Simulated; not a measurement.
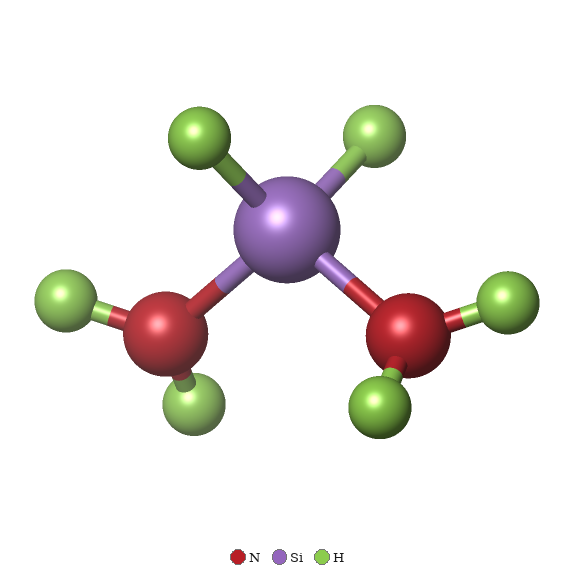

Give the formula.

Answer. H6N2Si, 9 atoms: 6 hydrogen, 2 nitrogen and 1 silicon.

Write the SMILES.

Answer. N[SiH2]N

How many sets of symmetry-equivalent atoms are there?

Answer. 5: 2 N, 1 Si, 2 H, 2 H, 2 H.

Count the bonded pairs by element.

Answer. 4 N–H, 2 N–Si, 2 Si–H.

Name some functional groups or characteristic bonds that it holds.

Answer. Among them: Si–H bond, Si–N bond.

More results for the same structure follow; atom numbers are the same in all pictures, views and colours differ. Computed geometry: PBE0-D4/def2-TZVP optimisation.

## Shape

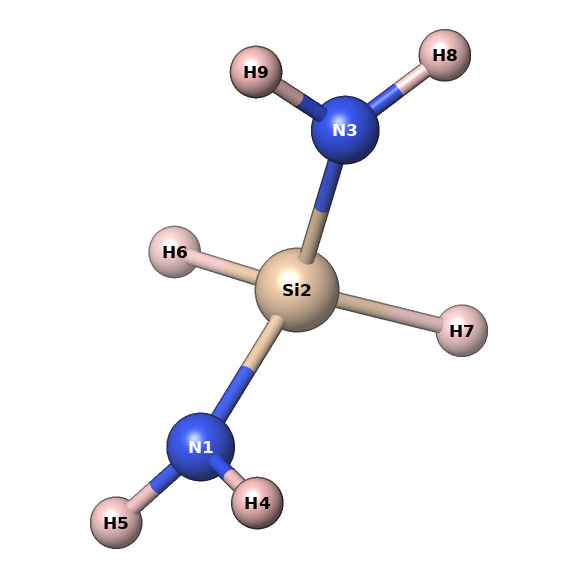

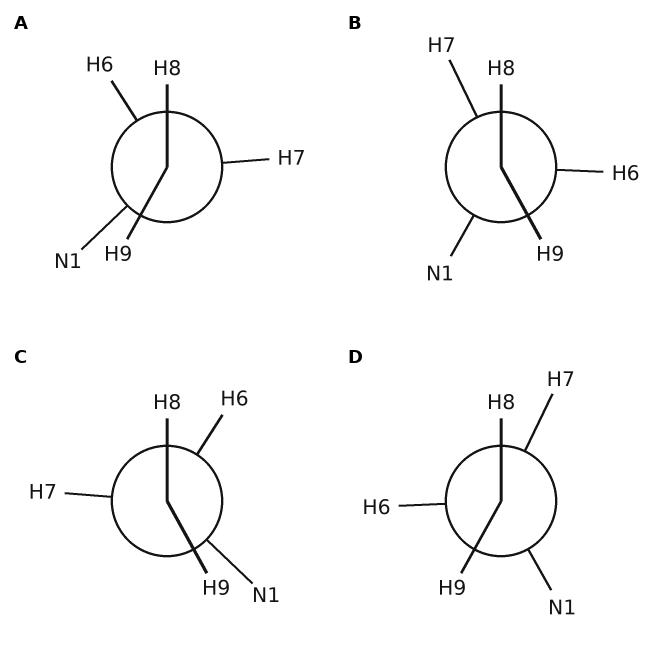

Distant atoms are faded towards the background colour. Bonds that would overlap in a projection are set slightly apart.

Which Newman projection shows the view along N3–Si2, with N3 in front?

Answer. D. The torsion angle H8–N3–Si2–N1 is 151°, antiperiplanar (anti).

## Vibrations

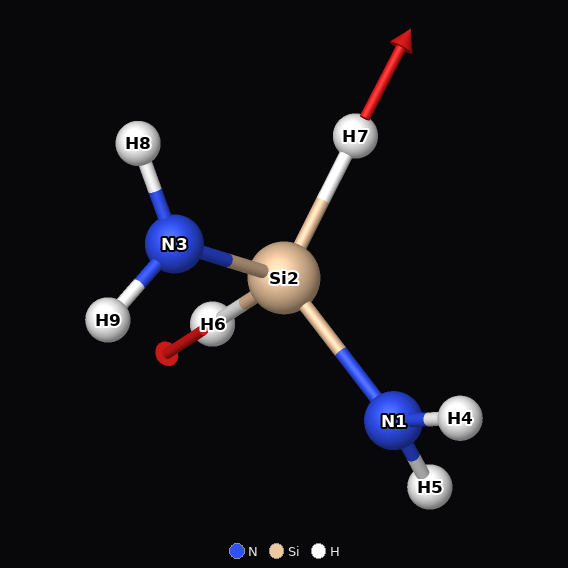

The arrows show one normal mode. Harmonic vibrations computed with RKS PBE0-D4/def2-TZVP at a stationary point of the same level.

Describe the motion.

Answer. Mostly in-phase stretching of 2 Si–H bonds.

At what wavenumber does it lie?

Answer. 2187 cm⁻¹; it is mode 17 of 21 counted from the lowest.

## Electronic properties

Method: RKS PBE0-D4/def2-QZVPP.

What is the HOMO energy (Kohn–Sham orbital)?

Answer. −7.24 eV.

What is the HOMO–LUMO gap?

Answer. 7.87 eV.

What is the dispersion correction?

Answer. −11.1 kJ/mol.

## Charges

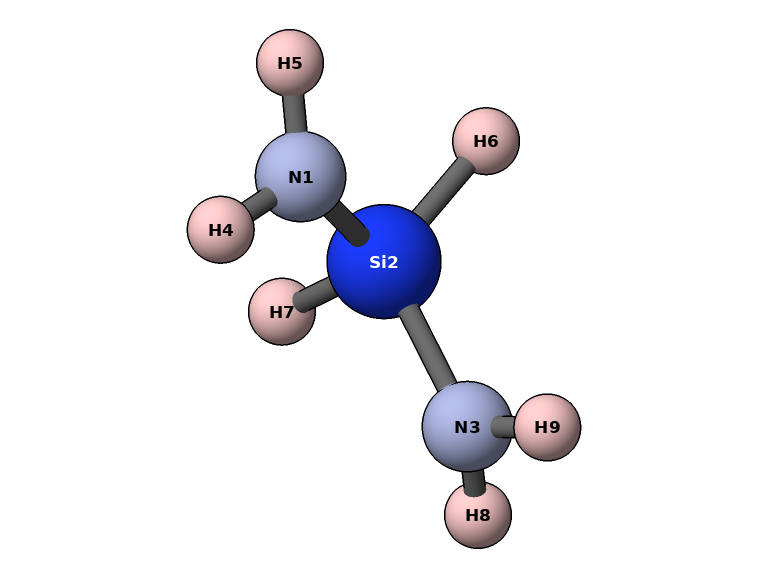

The questions are on Mulliken charges. Properties computed with RKS PBE0-D4/def2-TZVP.

Which atom carries the highest charge (most positive or least negative)?

Answer. Si2 (0.45 e).

And the lowest?

Answer. N1, N3 (−0.63 e).

List the Mulliken charges.

```csv
atom,value (e)
N1,−0.63
Si2,0.45
N3,−0.63
H4,0.24
H5,0.24
H6,−0.07
H7,−0.07
H8,0.24
H9,0.24
```

Mulliken values depend strongly on the basis set and can even reverse the polarity of a bond.

Wall-clock times with 9 atoms in the input: PBE0-D4/def2-QZVPP single point, 3.5 s on one NVIDIA H100 GPU, with 2 threads; PBE0-D4/def2-TZVP relaxation, 17 s on 2 threads; PBE0-D4/def2-TZVP vibrational analysis, 53 s on 2 threads. They ran on 2 threads of AMD EPYC 7R13, plus one NVIDIA H100 GPU for one of the runs. Launch command of the longest: `dft run in.yaml --threads 2 --pin off --events-out ev --progress --plain --max-ram 22528MiB --backend cpu`. This isn't a like-for-like benchmark. The hosts and some GPUs were shared, and the program was a development build.
